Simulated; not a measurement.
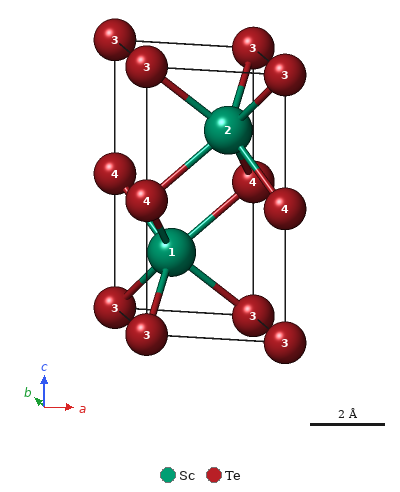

*The input geometry (ball-and-stick view of the cell of the calculation, seen slightly off an axis; atoms are numbered from 1 in the order of the input). An atom can appear more than once, as a periodic image.*

ScTe: single-point calculation

System: ScTe (4 atoms in the cell).
Method: DFT, PBE, plane waves, PAW, no spin polarisation.

The structure was built on a prototype by a generator; it need not be a known phase. Figures and captions count atoms from 1; the log counts them from 0 in places.

The program's output
```
Engine: dft, aarch64-unknown-linux-gnu
Pseudopotentials: kind: paw
Pseudopotential: Sc, paw, valence charge 11, recommended cutoff 420 eV (normal), Sc.paw
Pseudopotential: Te, paw, valence charge 16, recommended cutoff 420 eV (normal), Te.paw
Functional definition: PBE
  parameter kappa = 0.804
  parameter beta = 0.06672455060314922
  exchange = pbe_x(kappa = kappa, mu = beta*pi^2/3)
  correlation = pbe_c(beta = beta)
Crystal: 4 atoms, lattice volume = 99.102 Å³
Basis set: ecut = 420 eV, 1933 PW (Γ), exchange–correlation on 54×54×100 points (8 copies of the dense FFT grid, shifted against one another)
Bands: 31, of which v1, the nominal top of the filled ones, is band 27 counted from 1 (26 counted from 0)
Symmetry: 1 space group operations
k-points: 76 of 144 (time reversal used)
Non-local potential: Sc, projectors of the file, l = 0: 3, l = 1: 2, l = 2: 3, l = 3: 1
Non-local potential: Te, projectors of the file, l = 0: 2, l = 1: 2, l = 2: 2, l = 3: 2
PAW form: soft (Blöchl's): semilocal exchange-correlation on the pseudo side does not see the compensation charge
PAW one-centre angular grid: Sc, 590 points (default); XC on 64 Gauss nodes
PAW one-centre angular grid: Te, 590 points (default); XC on 64 Gauss nodes
Initial density: superposition of atomic densities (neutral atoms: chi_scale 0, normalization atom), corrected by the library's trained network
Initial wavefunctions: pseudopotential atomic-orbital guess
Functional: x = pbe(κ = 0.804, μ = 0.2195149727645171), c = pbe(β = 0.06672455060314922)
SCF iter   1: F=—  HF=-18235.636714 eV  |F-HF|=—  |Δ(HF+E_count)|=         —  Δρ=3.45e-3  dr2=1.17e-2  ethr=1.77e-3  ⟨swp⟩=6.2  Hψ=10176  notcnv=0
preconditioner: auto → Resta (q_TF=auto, 2.466 Å⁻¹)  ε∞=7.3  [insulator: Δε(μ)=0.070 eV  Ē_g=6.325 eV  σ=0.050 eV  W_gap=0.62  n_scr=22 (ndim 8)  ℏωp=15.8 eV  f_vac=0.000  D(μ)=4.68/eV (n_scr^D=36)  ε∞_Penn≈7.3]
SCF iter   2: F=—  HF=-18235.634503 eV  |F-HF|=—  |Δ(HF+E_count)|=   2.21e-3  Δρ=1.74e-3  dr2=3.21e-3  ethr=2.16e-5  ⟨swp⟩=2.9  Hψ=5130  notcnv=0  defer=3
SCF iter   3: F=—  HF=-18235.634399 eV  |F-HF|=—  |Δ(HF+E_count)|=   1.04e-4  Δρ=5.42e-4  dr2=4.37e-4  ethr=5.95e-6  ⟨swp⟩=2.7  Hψ=3842  notcnv=0  defer=3
SCF iter   4: F=—  HF=-18235.634335 eV  |F-HF|=—  |Δ(HF+E_count)|=   6.41e-5  Δρ=1.62e-4  dr2=4.21e-5  ethr=8.09e-7  ⟨swp⟩=3.0  Hψ=4301  notcnv=0  defer=3
SCF iter   5: F=—  HF=-18235.634334 eV  |F-HF|=—  |Δ(HF+E_count)|=   1.46e-6  Δρ=4.54e-5  dr2=1.57e-6  ethr=7.79e-8  ⟨swp⟩=2.1  Hψ=3035  notcnv=0  defer=3
SCF iter   6: F=-18235.634335 eV  HF=-18235.634335 eV  |F-HF|=5.36e-9  |Δ(HF+E_count)|=   7.43e-7  Δρ=7.95e-6  dr2=7.35e-8  ethr=1.85e-10  ⟨swp⟩=3.0  Hψ=9795  notcnv=0
SCF 1 converged in 6 iterations: F = -18235.634335 eV  dr2 = 7.35e-8
  greatest PAW one-centre occupation: 0.998 electrons in one spin orbital (limit 2), on the Te atom at site 2 (counted from 0), in its partial waves of l = 2
```

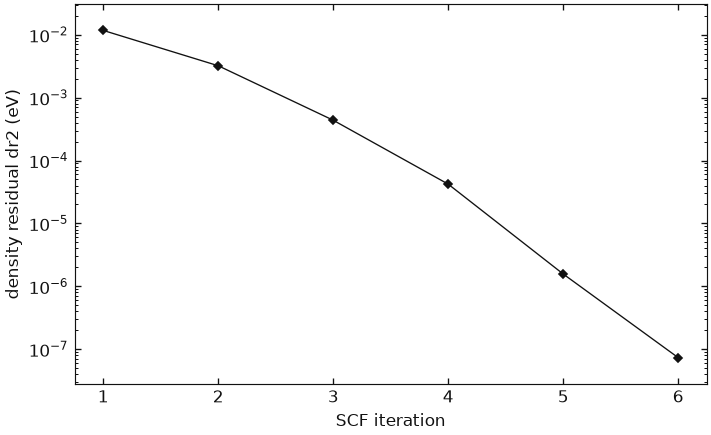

*Convergence of the self-consistent field: density residual dr2 against the SCF iteration.*

The residual falls at every step.

```
SCF converged after 6 iterations
Free energy (F): -18235.634335 eV
Harris-Foulkes:  -18235.634335 eV  (|F-HF|=5.36e-9)
Internal energy: -18235.628501 eV  (E = F + TS)
E sigma→0 (E₀):  -18235.631418 eV
Entropy (-TS):   -0.005834 eV (-1.459 meV/atom)
Fermi energy:    12.112281 eV
--- Per-component energies (eV) ---
  E_band       = -744.661000
  E_kinetic    = 889.984673
  E_local      = -3823.625468  (includes V_loc(G=0)·N_el)
  E_nonlocal   = -452.458504
  E_hartree    = 2054.534309
  E_xc         = -460.938569
  E_vxc        = -471.805931  (∫ρ·V_xc dr)
  E_paw        = -11237.970604  (= ΣΔE_a)
  E_vpaw       = -995.818940  (= ΣTr[D̂ρ^β])
  E_aug_tail   = -0.000414  (compensation charges beyond the density's cutoff)
  E_ewald      = -5205.153925
  E_smearing   = -0.005834  (= −TS)
  E_closure    = 0.000000  (closes the sum)
  Σ components = -18235.634335   (vs F -18235.634335, Δ=0.00e0)
--- Forces (eV/Å), atoms counted from 1 ---
  atom   1  Sc     0.00000067    -0.00000037    -0.00000027
  atom   2  Sc     0.00000005     0.00000014     0.00000070
  atom   3  Te    -0.00000020     0.00000024    -0.00000114
  atom   4  Te    -0.00000026     0.00000024     0.00000117
  max |Σ_I F_I| component: 4.54e-7 eV/Å
--- Stress (GPa, compression-positive) ---
        2.724591      -0.000003       0.000003
       -0.000003       2.724591       0.000001
        0.000003       0.000001       2.742828
  P = ⅓ Tr σ = 2.7307 GPa (27.307 kbar)
```

This output came from the following input.

Input file
```yaml
crystal:
  lattice:
    - [3.933322453841, 9.74975673136e-11, -1.868204322358e-46]
    - [-1.966661227005, 3.406357166253, -6.52710852135e-36]
    - [0.0, -1.050453171365e-35, 7.396639249585]
  atoms:
    - { symbol: Sc, position: [0.3333333333333, 0.6666666666667, 0.25] }
    - { symbol: Sc, position: [0.6666666666667, 0.3333333333333, 0.75] }
    - { symbol: Te, position: [-1.472417907272e-34, -6.471414765037e-35, 2.649417473477e-35] }
    - { symbol: Te, position: [-1.381670727039e-34, -8.837375495838e-35, 0.5] }
  symmetry: { detect: false }
basis:
  ecutwfc: 420
  ecutrho_ratio: 4
kpoints:
  mp_grid: { grid: [6, 6, 4] }
hamiltonian:
  xc: pbe
scf:
  occupations: { method: gaussian, width: 0.05 }
output:
  forces: true
  stress: true
```

Launched with:
```bash
dft run input.yaml --threads 4 --pin off --max-ram 8192MiB --backend cpu --events-out ev --progress --plain --runs-dir out
```

Results in brief

- outcome: converged
- space group (tolerance 0.01 Å): P6₃/mmc (194)
- electrons treated: 54
- free energy: −18235.6343 eV
- Fermi energy: 12.112 eV
- pressure: 2.73 GPa
- largest force (length of the vector): under 0.001 eV/Å
- hardware: 4 threads of Arm Neoverse V2, 24 GiB of memory available, shared host
- wall time: 4.2 s (CPU time 16 s)
- peak memory: 0.47 GiB

Settings chosen away from the usual ones: crystal.symmetry = {"detect": false}.
